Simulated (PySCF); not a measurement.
**C3H12GeOSi: density, localisation and related maps**

Input file:

```
{"job": {"kind": "nmr", "xc": "PBE0", "basis": "pcSseg-1"}, "charge": 0, "multiplicity": 1}
C      2.847392     0.216539    -0.559303
C      1.681163    -0.446946     0.158408
O      0.550437     0.386309     0.068178
Ge    -1.153339    -0.110123     0.253935
C     -1.452832    -1.674073    -0.951207
Si    -2.185588     1.948809    -0.193034
H      3.736908    -0.402792    -0.477349
H      3.044064     1.190516    -0.118873
H      2.604044     0.356451    -1.609687
H      1.481782    -1.426984    -0.293683
H      1.935039    -0.609238     1.214119
H     -1.269076    -0.682637     1.686920
H     -0.880490    -2.539385    -0.623737
H     -1.148989    -1.427658    -1.966351
H     -2.501600    -1.953849    -0.970049
H     -3.586658     1.903158     0.236002
H     -2.180419     2.223017    -1.632503
H     -1.530597     3.055203     0.501797
```

Command:

```sh
OMP_NUM_THREADS=1 python probes_run.py task.json out
```

Geometry: GFN2-xTB.

Level of theory: PySCF, PBE0/pcSseg-1, SCF density, gas phase, non-relativistic.

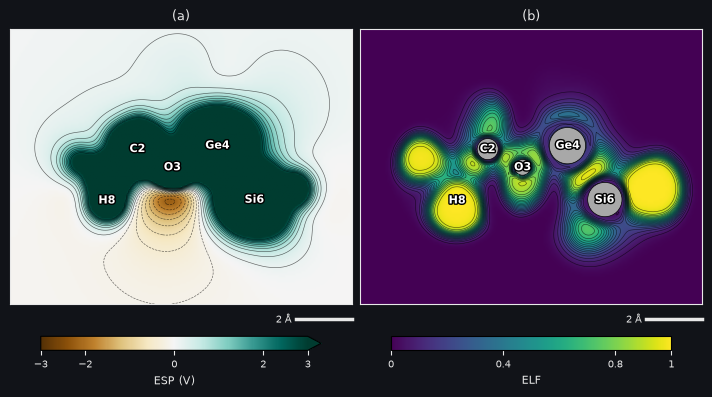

Figure 1. (a) electrostatic potential; (b) electron localisation function on the plane of atoms O3, Ge4 and Si6. Grey discs cover the atomic cores in the ELF map.

What do the fields say about this system?

Answer. Atoms in the plane: C, O, Ge, Si and H.
C–O (1.41 Å): the ELF peaks at about 0.85 between the atoms, as expected for a polar covalent bond.
Ge–O (1.78 Å): the ELF peaks at about 0.85 in the valence shell of O, 0.6 Å from its nucleus, and is about 0.30 at the midpoint.
Si–Ge (2.35 Å): the ELF peaks at about 0.95 between the atoms: a shared electron pair.
The ELF also peaks beside O3, away from the bonds: lone-pair regions.
Outside the dense part of the molecule the potential is most negative (−2.2 V) near O3.

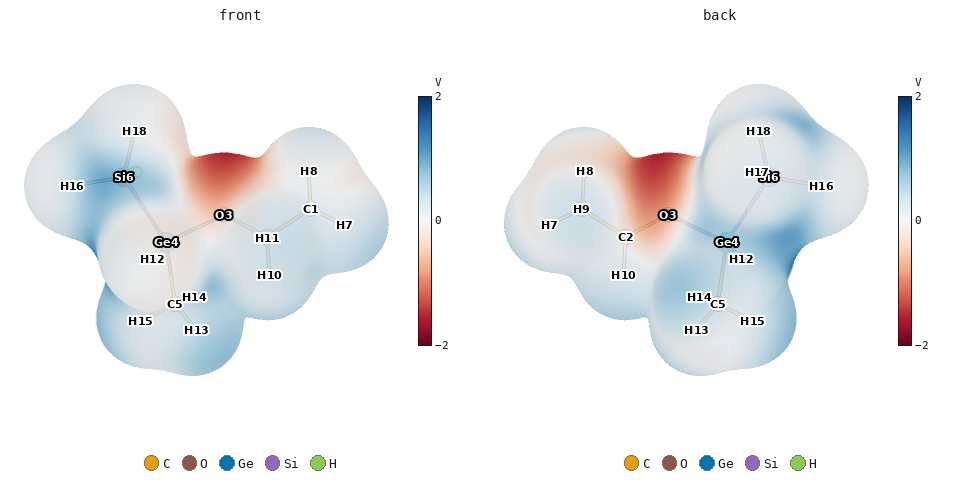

Figure 2. The electrostatic potential painted on the density surface at 0.002 e/bohr³, seen from the front and from behind; the colour scale runs from red (negative) to blue (positive).

Where is the surface potential most negative and most positive?

Answer. The most negative region (about −1.5 V) lies over O3, the most positive (about +1.3 V) over Ge4. O3 is the likeliest acceptor of a hydrogen bond.

How polar is the molecule by this calculation?

Answer. Its dipole moment is 1.21 D.

Timing: the PBE0/pcSseg-1 NMR shielding run behind this (18 atoms in its input) took 34 s on one thread of Arm Neoverse V2, with a peak memory of 0.84 GiB. The host was shared with other jobs.
